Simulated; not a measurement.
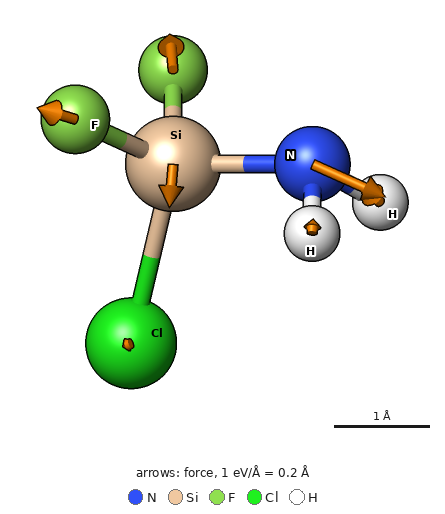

Starting geometry of SiNH2ClF2 with the computed forces as orange arrows. The picture is a ball-and-stick view, seen at a tilt.

The run was meant to prepare an end point of a later path (inversion) calculation, from a guessed geometry; whether the relaxed structure still is that end point isn't judged here.

All numbers below come from RKS PBE0/cc-pVDZ. (no spin polarisation; force threshold 0.015 eV/Å; at most 40 steps)

Is this structure relaxed? If not, where do the atoms go?

Answer. It isn't relaxed: the largest force vector, on the N atom, is 4.29 eV/Å. The final displacements follow the starting forces only in part (cosine between the two patterns 0.35). The largest move after the best rigid fit is that of the Cl atom, 0.31 Å. By element the largest moves are Cl 0.31 Å, H 0.22 Å, N 0.12 Å, F 0.10 Å, Si 0.09 Å. Near-neighbour distances that change, for instance: F–Si 1.548 → 1.623 Å, N–Si 1.641 → 1.702 Å, H–N 1.075 → 1.016 Å, H–N 1.044 → 1.016 Å. Among the angles between lasting bonds that change: Si–N–H 107.7° → 117.2°, H–N–H 101.7° → 110.4°, Si–N–H 108.7° → 117.1°. Over 7 accepted moves (8 points after the start) the energy falls by 0.500 eV. Largest force component: 3.1 eV/Å at the start, 0.0078 eV/Å at the end. The line search rejected the trial step at point 5 of the run, counted from 0.

The PBE0/cc-pVDZ relaxation behind this (7 atoms in its input) took 42 s of wall time on one thread of Arm Neoverse V2. Command: `dft run input.yaml --threads 1 --pin off --max-ram 2048MiB --backend cpu --events-out ev --progress --plain --runs-dir out`. The host was shared with other jobs. The program was a development build.
